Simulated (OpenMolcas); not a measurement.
# SnBr4 (stannic bromide): revPBE/ANO-RCC-VDZ (DKH2)

What is the vertical electron affinity of SnBr4 (stannic bromide) at revPBE/ANO-RCC-VDZ (DKH2)? 

The calculation is run with OpenMolcas 26.06.

## Step 1: The molecule

SnBr4: 5 atoms, total charge 0, spin state singlet. As SMILES, `[Br][Sn]([Br])([Br])[Br]`. Geometry: a GFN2-xTB relaxation, a rough one for these elements and not checked as a minimum.

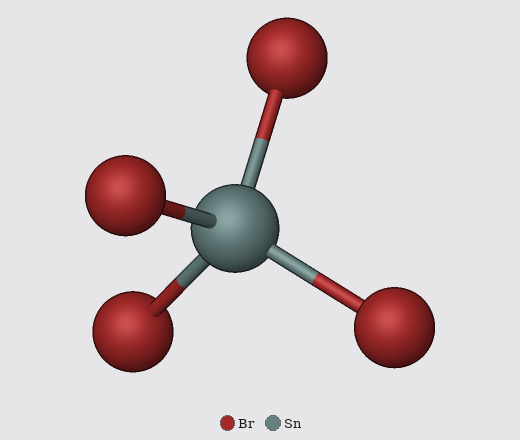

The structure, seen from a chosen angle (bromine red, tin teal).

## Step 2: The energy at revPBE/ANO-RCC-VDZ (DKH2)

The input, struct.xyz:

```xyz
5

Br    -1.160910     0.012930     2.272230
Sn    -0.000940     0.000260     0.000740
Br     2.158970    -1.352070     0.155310
Br    -1.541880    -1.056480    -1.737450
Br     0.544750     2.395350    -0.690830
```

The input, job.inp:

```
&GATEWAY
Coord
struct.xyz
Basis
ANO-RCC-VDZ
Group
NoSym
&SEWARD
GridInput
Grid=Fine
End of Grid
&SCF
KSDFT
revPBE
PrOrbitals
1 1
```

Started as:

```bash
export MOLCAS_MEM=1860
pymolcas job.inp > job.log
```

The log of the run:

```text
--- Start Module: gateway ---
[...]
--- Stop Module: gateway /rc=_RC_ALL_IS_WELL_ ---
--- Start Module: seward ---
[...]
      Basis functions          119
--- Stop Module: seward /rc=_RC_ALL_IS_WELL_ ---
[...]
--- Start Module: scf ---
[...]
       Convergence after  10 Iterations
[...]
::    Total KS-DFT energy                          -16599.0794037985
[...]
      Total spin, S                                     0.0000000000
[...]
      Total electronic charge=  190.000000
      Total            charge=   -0.000000
[...]
      Dipole Moment (debye):
      Origin of the operator (angstrom)=   -0.0001    0.0000    0.0001
                   X= -1.0005E-02               Y=  3.1538E-03               Z=  7.9488E-03           Total=  1.3162E-02
      Quadrupole Moment (debye*angstrom):
[...]
--- Stop Module: scf /rc=_RC_ALL_IS_WELL_ ---
[...]
```

Wall time 62 s (1 thread of AMD EPYC 7B13 (Zen 3), shared host); peak memory 0.78 GiB.

## Step 3: The doublet anion

struct.xyz is that of step 2.

The input, job.inp:

```
&GATEWAY
  COORD=struct.xyz
  BASIS=ANO-RCC-VDZ
  GROUP=NoSym

&SEWARD
  GRIDINPUT
  Grid=Fine
  End of Grid

&SCF
  UHF
  CHARGE=-1
  SPIN=2
  KSDFT=revPBE
  PRORBITALS=1 1
```

Started as:

```bash
export MOLCAS_MEM=1860
pymolcas job.inp > job.log
```

The log of the run:

```text
--- Start Module: gateway ---
[...]
--- Stop Module: gateway /rc=_RC_ALL_IS_WELL_ ---
--- Start Module: seward ---
[...]
      Basis functions          119
--- Stop Module: seward /rc=_RC_ALL_IS_WELL_ ---
[...]
--- Start Module: scf ---
[...]
       Convergence after  16 Iterations
[...]
::    Total KS-DFT energy                          -16599.1951820617
[...]
      Total spin, S                                     0.5001638929
[...]
      Total electronic charge=  191.000000
      Total            charge=   -1.000000
[...]
      Dipole Moment (debye):
      Origin of the operator (angstrom)=   -0.0001    0.0000    0.0001
                   X= -1.1430E-02               Y=  3.9424E-03               Z=  8.8588E-03           Total=  1.4989E-02
      Center of Charge (angstrom)
[...]
--- Stop Module: scf /rc=_RC_ALL_IS_WELL_ ---
[...]
```

Wall time 74 s (1 thread of AMD EPYC 7B13 (Zen 3), shared host); peak memory 0.78 GiB.

## Step 4: Outcome

Level: revPBE/ANO-RCC-VDZ (DKH2).

| quantity | value |
| --- | --- |
| singlet SnBr4: total energy | -16599.07940 Eh |
| singlet SnBr4: dipole moment | 0.01 D |
| singlet SnBr4: HOMO energy | -7.82 eV |
| singlet SnBr4: LUMO energy | -5.56 eV |
| singlet SnBr4: HOMO–LUMO gap | 2.27 eV |
| doublet anion: total energy | -16599.19518 Eh |
| doublet anion: HOMO energy (highest over α and β) | -0.75 eV |
| doublet anion: LUMO energy (lowest over α and β) | -0.41 eV |
| doublet anion: ⟨S²⟩ | 0.750 |
| vertical electron affinity (to the doublet anion) | 3.150 eV |

**Reading.** At fixed nuclei the extra electron is bound by 3.15 eV (304 kJ/mol). Mulliken charges (singlet SnBr4) run from -0.13 on Br3 to +0.52 on Sn2. Mulliken charges (doublet anion) run from -0.37 on Br3 to +0.48 on Sn2; they depend strongly on the basis.
